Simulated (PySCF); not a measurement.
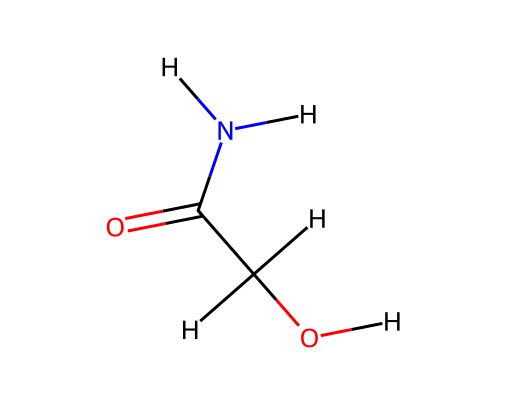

Structural formula above. Computed geometry: PBE0-D3(BJ)/def2-TZVP optimisation. No frequency run is at hand to confirm it as a minimum.

Describe the 3D structure.

It has 10 atoms: 2 carbon, 5 hydrogen, 1 nitrogen and 2 oxygen (C2H5NO2). Its SMILES string is `NC(=O)CO`. It has no ring. Among its groups: alcohol, amide. The point group is Cs. Coordination: 1 N trigonal planar; 1 C trigonal planar; 1 C tetrahedral; 1 O bent.

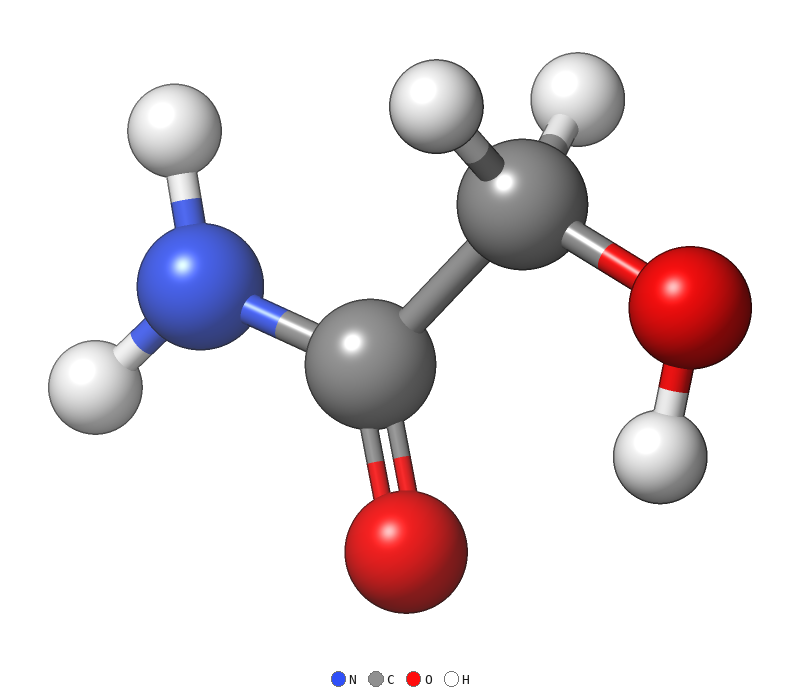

Time and hardware: the PBE0-D3(BJ)/def2-TZVP geometry optimisation behind this (10 atoms in its input) took 2 min of wall time on one thread of Intel Xeon Platinum 8488C, with a peak memory of 0.75 GiB. The host was shared with other jobs.
